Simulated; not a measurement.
Np⁸³⁺ (Z = 93, 10 electrons); electrons: [Ne]. Computed with the in-house radial solver: Dirac Kohn-Sham, BLYP, spin-unpolarised, spherical densities, point nucleus.

```
Z 93
configuration [Ne]
relativity Dirac
functional b88,lyp
spin unpolarised
j_filling average
nucleus point
c 137.035999084
```

Wanted: the electron density ρ(r) on a logarithmic scale.

The density falls from 2.9×10⁶ electrons/bohr³ at the inner end (r = 0.00054 bohr) to 0.001 at r = 0.254 bohr, a common measure of the size of an atom or ion. The steps in the slope mark the shells; the radial density has its minima at 0.020 bohr.

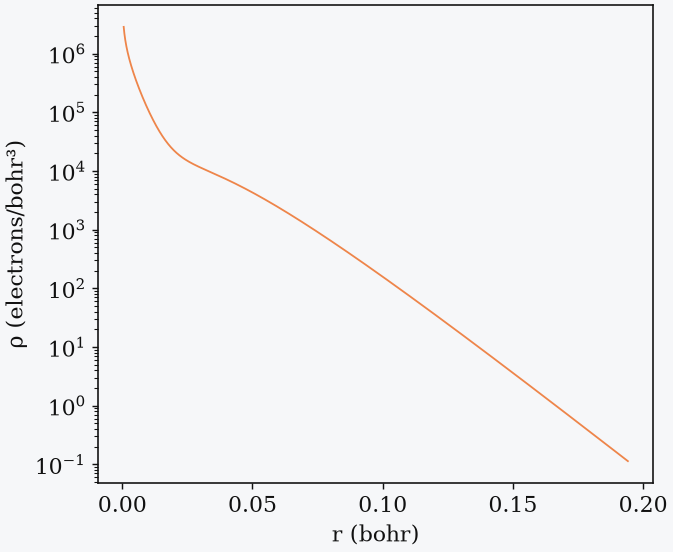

Run time: the run behind this needed 0.06 s (wall time) on one thread (processor not recorded).
